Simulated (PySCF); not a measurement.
**Atomic calculation, with input and output: Re²⁺**

- system: Re²⁺, configuration 1s2 2s2 2p6 3s2 3p6 3d10 4s2 4p6 4d10 4f14 5s2 5p6 5d5, multiplicity 6.
- method: unrestricted HF, jorge-DZP-DKH, spin-free X2C-1e, Gaussian nucleus (PySCF)

## Input
```python
from pyscf import gto, scf, dft, mp, cc
import basis_set_exchange as bse
mol = gto.M(atom="Re 0 0 0", charge=2, spin=5, symmetry="D2h",
            basis=gto.basis.parse(bse.get_basis("jorge-DZP-DKH", elements=["Re"], fmt="nwchem", header=False)),
            nucmod="G")
mf = scf.UHF(mol).sfx2c1e()
mf.irrep_nelec = {'Ag': (11, 9), 'B1g': (3, 2), 'B2g': (3, 2), 'B3g': (3, 2), 'Au': (1, 1), 'B1u': (6, 6), 'B2u': (6, 6), 'B3u': (6, 6)}
mf.kernel()
```

The script is an equivalent of what the driver set up; the driver computed the properties (radii, ⟨L²⟩, response) afterwards. It also set what the script leaves out: max_cycle = 50, level_shift = 0.5, guess = 1e. It held the occupations shell by shell, which the script's counts by irreducible representation don't always enforce.

Launched within a batch (the task file carries these settings):
```bash
OMP_NUM_THREADS=1 python <driver script> TASK.json OUT
```

## Log (extracts)
```
damping factor = 0
level_shift factor = 0.5
DIIS = <class 'pyscf.scf.diis.CDIIS'>
diis_start_cycle = 1
diis_space = 10
diis_damp = 0
SCF conv_tol = 1e-09
SCF conv_tol_grad = None
number electrons alpha = 39  beta = 34
irrep_nelec {'Ag': (11, 9), 'B1g': (3, 2), 'B2g': (3, 2), 'B3g': (3, 2), 'Au': (1, 1), 'B1u': (6, 6), 'B2u': (6, 6), 'B3u': (6, 6)}
alpha HOMO (B1u) = 0.799803161980259  LUMO (Ag) = 0.449179401950582

WARN: HOMO 0.916219938510292 >= LUMO 0.10362135131116

cycle= 1 E= -16538.8011013043  delta_E= 18.7  |g|= 17.6  |ddm|=   68
alpha HOMO (Ag) = -3.87672617652622  LUMO (Ag) = -2.53195976887834
  HOMO = -3.87672617653  LUMO = -3.86318558951  gap/eV = 0.36846
cycle= 2 E= -16588.4270752747  delta_E= -49.6  |g|= 6.96  |ddm|= 11.5
alpha HOMO (Ag) = -1.17352881995844  LUMO (Ag) = -0.307876648456533
  HOMO = -1.17352881996  LUMO = -0.307876648457  gap/eV = 23.55560
cycle= 3 E= -16595.0755802032  delta_E= -6.65  |g|=  2.2  |ddm|= 7.24
alpha HOMO (Ag) = -0.94114724625847  LUMO (Ag) = -0.0386139062269635
  HOMO = -0.941147246258  LUMO = -0.038613906227  gap/eV = 24.55918
cycle= 4 E= -16596.0469369165  delta_E= -0.971  |g|= 0.442  |ddm|= 1.74
alpha HOMO (B1g) = -0.983388140990281  LUMO (Ag) = -0.0189850717296896
  HOMO = -0.98338814099  LUMO = -0.0189850717297  gap/eV = 26.24274
cycle= 5 E= -16596.104014744  delta_E= -0.0571  |g|= 0.0706  |ddm|= 0.349
alpha HOMO (B1g) = -0.998333708079663  LUMO (Ag) = -0.0289707237253598
  HOMO = -0.99833370808  LUMO = -0.0289707237254  gap/eV = 26.37771
cycle= 6 E= -16596.1066501103  delta_E= -0.00264  |g|= 0.0158  |ddm|= 0.0664
alpha HOMO (B1g) = -1.00079499813225  LUMO (Ag) = -0.0303618738081539
  HOMO = -1.00079499813  LUMO = -0.0303618738082  gap/eV = 26.40683
cycle= 7 E= -16596.1068016308  delta_E= -0.000152  |g|= 0.0036  |ddm|= 0.0187
alpha HOMO (B1g) = -1.00088107226502  LUMO (Ag) = -0.0304007801277564
  HOMO = -1.00088107227  LUMO = -0.0304007801278  gap/eV = 26.40811
cycle= 8 E= -16596.106809318  delta_E= -7.69e-06  |g|= 0.000895  |ddm|= 0.0038
alpha HOMO (Ag) = -1.0009015378822  LUMO (Ag) = -0.0304133315211974
  HOMO = -1.00090153788  LUMO = -0.0304133315212  gap/eV = 26.40833
cycle= 9 E= -16596.1068098717  delta_E= -5.54e-07  |g|= 0.000303  |ddm|= 0.00123
alpha HOMO (Ag) = -1.00089021684164  LUMO (Ag) = -0.0304069246087089
  HOMO = -1.00089021684  LUMO = -0.0304069246087  gap/eV = 26.40820
cycle= 10 E= -16596.1068100403  delta_E= -1.69e-07  |g|= 0.00018  |ddm|= 0.00103
alpha HOMO (Ag) = -1.00089684917757  LUMO (Ag) = -0.0304118962351172
  HOMO = -1.00089684918  LUMO = -0.0304118962351  gap/eV = 26.40824
cycle= 11 E= -16596.1068101893  delta_E= -1.49e-07  |g|= 0.000121  |ddm|= 0.00149
alpha HOMO (Ag) = -1.00089589391567  LUMO (Ag) = -0.0304107545452652
  HOMO = -1.00089589392  LUMO = -0.0304107545453  gap/eV = 26.40825
cycle= 12 E= -16596.1068102384  delta_E= -4.91e-08  |g|= 8.28e-05  |ddm|= 0.000664
alpha HOMO (Ag) = -1.00089828970925  LUMO (Ag) = -0.0304104239335832
  HOMO = -1.00089828971  LUMO = -0.0304104239336  gap/eV = 26.40832
cycle= 13 E= -16596.10681027  delta_E= -3.16e-08  |g|= 5.24e-05  |ddm|= 0.000707
alpha HOMO (Ag) = -1.0008980149766  LUMO (Ag) = -0.030410518600128
  HOMO = -1.00089801498  LUMO = -0.0304105186001  gap/eV = 26.40831
cycle= 14 E= -16596.1068102794  delta_E= -9.41e-09  |g|= 3e-05  |ddm|= 0.000342
alpha HOMO (B1g) = -1.00089861787949  LUMO (Ag) = -0.0304105429292818
  HOMO = -1.00089861788  LUMO = -0.0304105429293  gap/eV = 26.40833
cycle= 15 E= -16596.1068102821  delta_E= -2.78e-09  |g|= 1.61e-05  |ddm|= 0.000168
alpha HOMO (B1g) = -1.00089866034145  LUMO (Ag) = -0.030410525757155
  HOMO = -1.00089866034  LUMO = -0.0304105257572  gap/eV = 26.40833
cycle= 16 E= -16596.1068102829  delta_E= -7.71e-10  |g|= 8.44e-06  |ddm|= 8.42e-05
converged SCF energy = -16596.1068102829  <S^2> = 8.7568182  2S+1 = 6.0022723
```

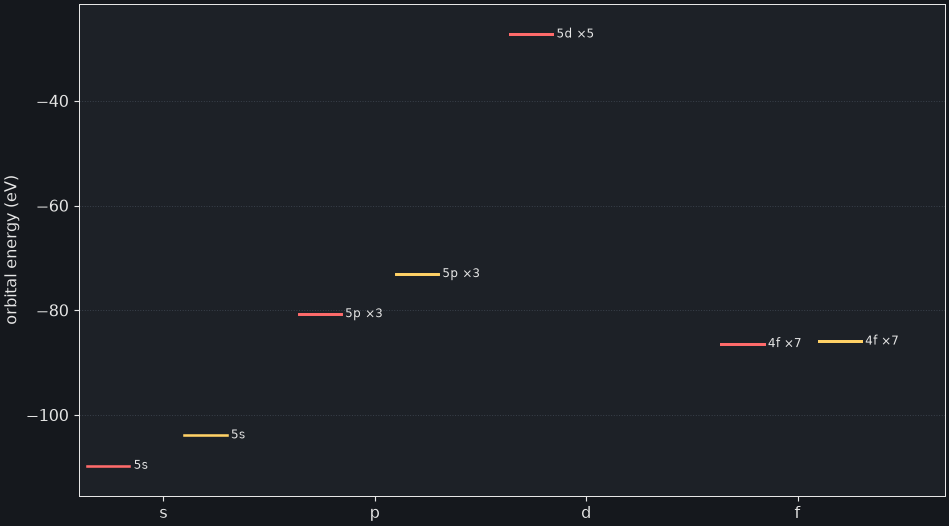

Figure 1. Orbital energies of the mean field, from the top down to −109.7 eV, by angular momentum, α spin at the left of each column and β at the right; ×n counts the orbitals under one label. The highest filled orbital is 5d α at −27.2 eV, the lowest empty one s α at −0.828 eV.

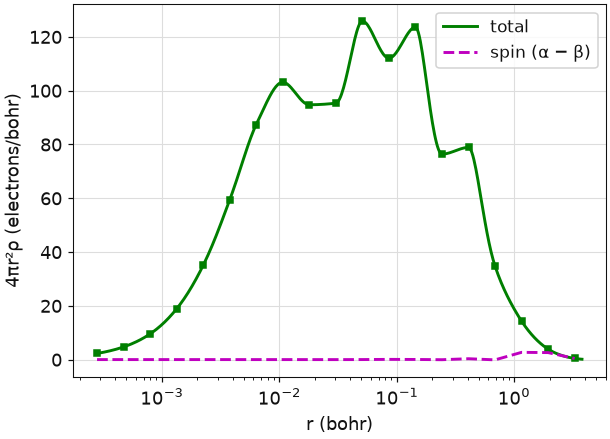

Figure 2. Spherically averaged radial density 4πr²ρ of the mean field and its spin part; markers are the stored points, which are sparse, and the line is a monotone interpolation between them. The largest stored value is 126 electrons/bohr at r = 0.051 bohr. Root-mean-square radii of the shells: 4p 0.495, 4d 0.560, 4f 0.618, 5s 1.21, 5p 1.28, 5d 1.93 bohr.

## Results in brief

| quantity | value |
| --- | --- |
| outcome | converged |
| total energy | −16596.1068 hartree |
| ⟨S²⟩ | 8.757 |
| SCF iterations | 16 |
| hardware | 1 thread of AMD EPYC, 163 GiB of memory available, shared host |
| wall time | 0.65 s |

## Notes

Radii and densities are those of the two-component orbitals, without the picture-change correction, so the innermost s shells come out slightly too small (about 1 % for 1s near Z = 40, more for heavier atoms). To bear in mind: level shift left on, which raises the virtual orbital energies.
